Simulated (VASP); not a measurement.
# The band structure of antimonene

Antimonene, a = 4.064 Å in the plane. These bands were taken from a PBE calculation by VASP (a plane-wave cutoff of 350 eV and 9 × 9 × 1 k-points). Dots are the computed points. Zero is the top of the valence band.

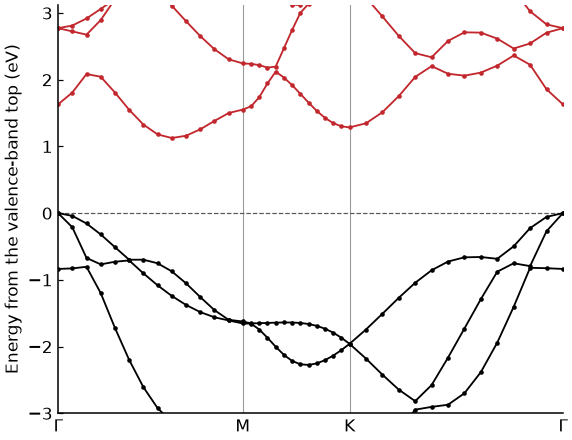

On the lines shown, the highest filled state is at Γ, the lowest empty one between M and Γ (about 38 % of the way from M). That makes an indirect gap of 1.13 eV. Vertical transitions start at 1.63 eV, at Γ. PBE as a rule gives too small a gap, so the measured one is probably larger. Spin–orbit coupling is left out.

Run time: 7.6 s on 4 MPI ranks of Intel Xeon 6975P-C (Granite Rapids), shared host (VASP, SCF and bands, PBE+D3(BJ), Sb, 2 atoms, k-mesh 9×9×1, cutoff 350 eV).
